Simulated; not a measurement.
Run report: GeH₃, single-point calculation

- system: GeH₃, multiplicity 2
- method: PBE/def2-TZVP, UKS

The geometry was optimised with r2SCAN/def2-SVP.

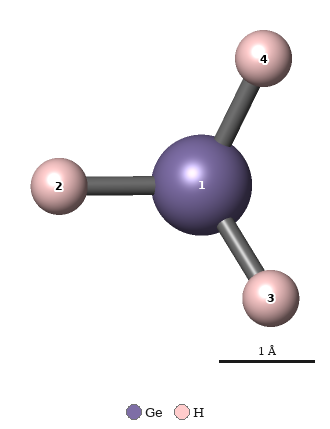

Figure 1. The structure (ball-and-stick view, seen on its broad side; atoms are numbered from 1 in the order of the input). Sticks mark near contacts. Bond lengths as drawn: Ge–H 1.54 Å.

## Input
```yaml
basis:
  gaussian:
    orbitals: def2-TZVP
crystal:
  periodic: [false, false, false]
  atoms:
    - symbol: Ge
      position_ang: [0.525532, 1.027677, -0.100994]
    - symbol: H
      position_ang: [0.208444, 1.499696, -1.529621]
    - symbol: H
      position_ang: [-0.170111, 1.913403, 0.945855]
    - symbol: H
      position_ang: [2.042635, 0.965224, 0.141461]
magnetization:
  spin_polarized: true
  initial_magnetization: 1
hamiltonian:
  xc: pbe
```

Run as:
```bash
dft run molecule.yaml --threads 1 --pin off --max-ram 3480MiB --events-out events.jsonl --progress --plain --runs-dir runs
```

## Log
```
Functional definition: PBE
  name "PBE"
  parameter kappa = 0.804
  parameter beta = 0.06672455060314922
  exchange = pbe_x(kappa = kappa, mu = beta*pi^2/3)
  correlation = pbe_c(beta = beta)
490 factors; their error is unknown
mean field evaluation 1: about -56555.8989 eV, gradient 1.7e1 eV
mean field evaluation 2: about -56556.1607 eV, gradient 1.9e1 eV
mean field evaluation 4: about -56556.7235 eV, gradient 3.2e-1 eV
mean field evaluation 8: about -56556.7121 eV, gradient 6.1e-3 eV
mean field -56556.71208081 eV, -2078.4208334533 hartree, gradient 3.9e-5 eV, S^2 0.751746; 0 other end points of the search recorded, 0 dependent functions left out
reference -56556.71211161 eV, -2078.4208345853 hartree; 18, 17 occupied and 48, 49 virtual orbitals, 490 factors
Total energy: -56556.71211161 eV, -2078.4208345853 hartree
```

## Summary

| quantity | value |
| --- | --- |
| outcome | converged |
| total energy | −2078.420835 hartree |
| basis functions | 66 |
| ⟨S²⟩ | 0.752 |
| SCF solution under orbital rotations | stable |
| hardware | 1 thread of Arm Neoverse V1, 24 GiB of memory available, shared host |
| wall time | 1 s |
| peak memory | 0.094 GiB |
